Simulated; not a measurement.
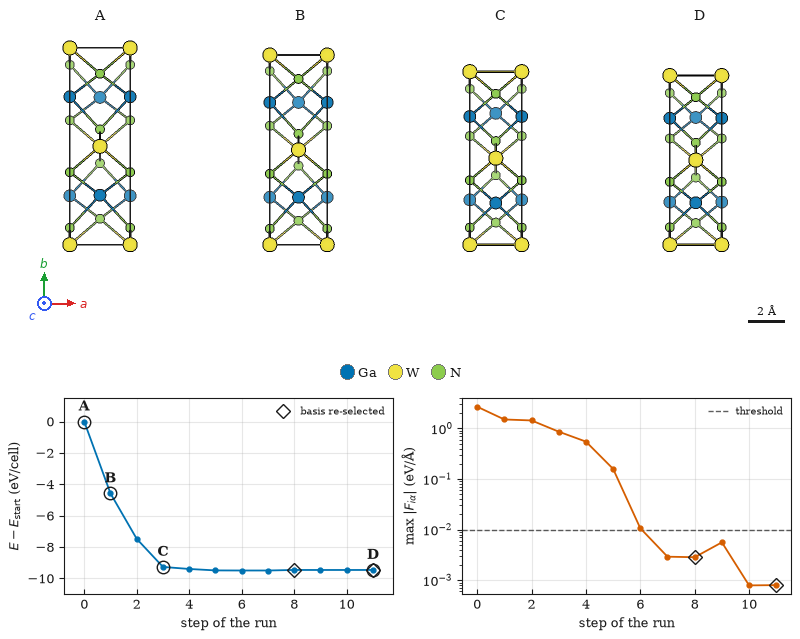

Frames of a relaxation of a crystal of GaWN₃ (built on the NaFeF3-63 type type), marked on the history of the run. Style: ball-and-stick. Shown: the conventional cell (2 times the calculation's cell), along the c axis. Lengths and directions refer to the drawn axes.

Method: DFT, PBEsol, plane waves, PAW.

Input file:
```yaml
crystal:
  lattice:
    - [1.67827696, -5.47337022, 0.0]
    - [1.67827696, 5.47337022, 0.0]
    - [0.0, 0.0, 7.89486587]
  atoms:
    - { symbol: Ga, position: [0.24833173, 0.75166827, 0.75] }
    - { symbol: Ga, position: [0.75166827, 0.24833173, 0.25] }
    - { symbol: W, position: [0.0, 0.0, 0.0] }
    - { symbol: W, position: [0.0, 0.0, 0.5] }
    - { symbol: "N", position: [0.91420705, 0.08579295, 0.75] }
    - { symbol: "N", position: [0.08579295, 0.91420705, 0.25] }
    - { symbol: "N", position: [0.36843838, 0.63156162, 0.05809459] }
    - { symbol: "N", position: [0.63156162, 0.36843838, 0.94190541] }
    - { symbol: "N", position: [0.36843838, 0.63156162, 0.44190541] }
    - { symbol: "N", position: [0.63156162, 0.36843838, 0.55809459] }
kpoints:
  mp_grid: { grid: [6, 6, 4] }
hamiltonian:
  xc: pbesol
scf:
  occupations: { method: fermi_dirac, width: 0.03 }
relax:
  f_tol: 0.01
  cell: {}
  max_steps: 120
```

Run as
```bash
dft run input.yaml --threads 4 --pin off --max-ram 4608MiB --backend cpu --events-out ev --progress --plain --runs-dir out
```

> Describe the path.

The energy falls by 9.456 eV per cell of the calculation in 9 accepted moves (11 points after the start). The largest force component goes from 2.7 to 0.0008 eV/Å. Pressure: −41.86 GPa at the start and −0.01 GPa at the end. At 2 points the geometry stayed and the basis and grid were re-selected for the new cell (energy shift of 34.9 meV per cell of the calculation at most each time). The largest moves relative to the cell, 0.20 Å, are those of N7, N8, N9 and N10. N9 goes roughly along −c. By element the largest moves are N 0.20 Å, Ga 0.04 Å. W stays in place. The volume changes by −29.7 %, with a 3.357 → 2.889 Å (−13.9 %), b 10.947 → 9.407 Å (−14.1 %), c 7.895 → 7.508 Å (−4.9 %). Some distances before and after: Ga1–N5 2.473 → 1.987 Å, W3–W3 3.357 → 2.889 Å, Ga1–N10 2.597 → 2.237 Å, W3–N7 2.259 → 1.983 Å. Bond angles that change, for instance: N5–W3–N7 84.8° → 90.2°, N5–W3–N8 95.2° → 89.8°, W3–N5–W4 129.1° → 125.5°. The space group stays Cmcm (No. 63). Energy changes below include the shifts from bases selected anew. From step 0 to 1: N atoms move most (0.06 Å), volume −10.7 %, energy −4.579 eV per cell of the calculation. From step 1 to 3: N atoms move most (0.14 Å), volume −19.8 %, energy −4.684 eV per cell of the calculation. From step 3 to 11: N atoms move most (0.08 Å), volume −1.8 %, energy −0.193 eV per cell of the calculation.

Cost: the PBEsol relaxation behind this (10 atoms in its input) took 40 s of wall time on 4 threads of Arm Neoverse V2, with a peak memory of 0.68 GiB. The host was shared, and the program was a development build.
